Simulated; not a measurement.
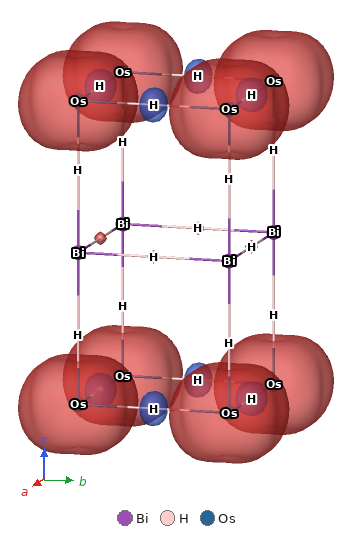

Figure 1: BiH$_{6}$Os. Isosurfaces of the magnetisation density (up minus down) at +0.02 (red) and −0.02 e/Å³ (blue), seen slightly off an axis. Sticks mark near contacts.

Space group P4/mmm; a structure generated by program, which may or may not match a known phase; spin-polarised.

Computed with DFT PBE, scalar-relativistic, plane waves, PAW.

### Describe the spin distribution.

The largest spin moments sit on Os: +0.5 μB in one cell of 8 atoms: parallel main moments, as they must be, since the calculation's own cell holds one magnetic site. The cell of the calculation (8 atoms) carries 1.2 μB of net spin moment.

The PBE cell relaxation behind this took 6.2 min of wall time on one thread of Intel Xeon at 2.5 GHz (Skylake/Cascade Lake). Shared host; development build.
